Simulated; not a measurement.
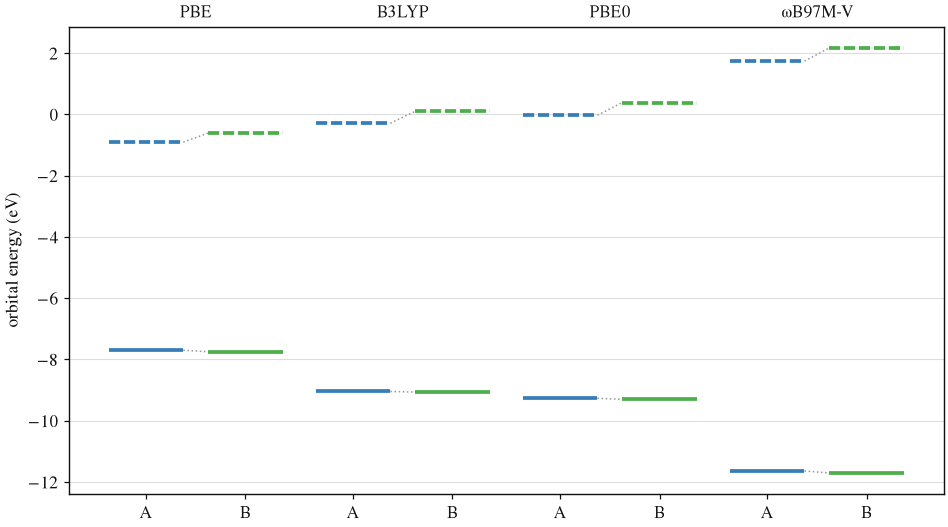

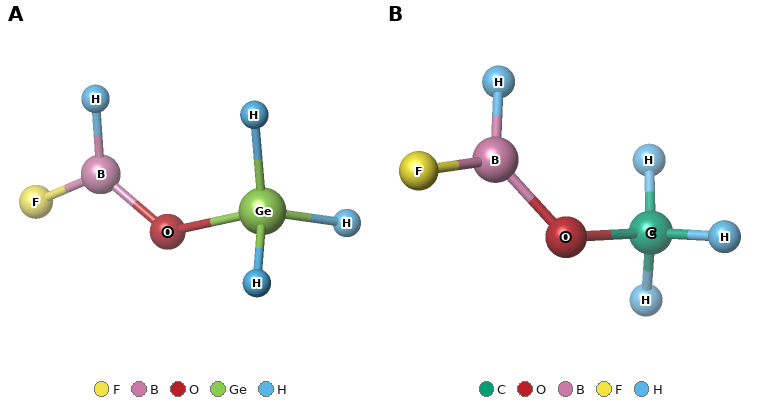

One change: A, BGeH₄OF (SMILES FB[O][GeH3]), becomes B, CH₄BFO (SMILES COBF). GeH₃ on O is replaced by CH₃. HOMO (solid) and LUMO (dashed) computed in def2-TZVPP at PBE0-D4/def2-TZVP geometries, both minima by their frequencies, gas phase. Empty levels above zero depend strongly on the basis.

> What does the change do to HOMO and LUMO?

PBE: the HOMO falls by 0.05 eV, the LUMO rises by 0.30 eV, and the separation goes from 6.79 to 7.14 eV. B3LYP: the HOMO falls by 0.02 eV, the LUMO rises by 0.39 eV, and the separation goes from 8.76 to 9.16 eV. PBE0: the HOMO falls by 0.04 eV, the LUMO rises by 0.41 eV, and the separation goes from 9.24 to 9.69 eV. ωB97M-V: the HOMO falls by 0.07 eV, the LUMO rises by 0.43 eV, and the separation goes from 13.38 to 13.88 eV.

> Do the functionals agree on the effect?

They agree on the direction for both levels; the HOMO shift lies between −0.07 and −0.02 eV and the LUMO shift between 0.30 and 0.43 eV, while the separations themselves differ by up to 6.7 eV between functionals.

Known limits of this run: one conformer of each flexible molecule.
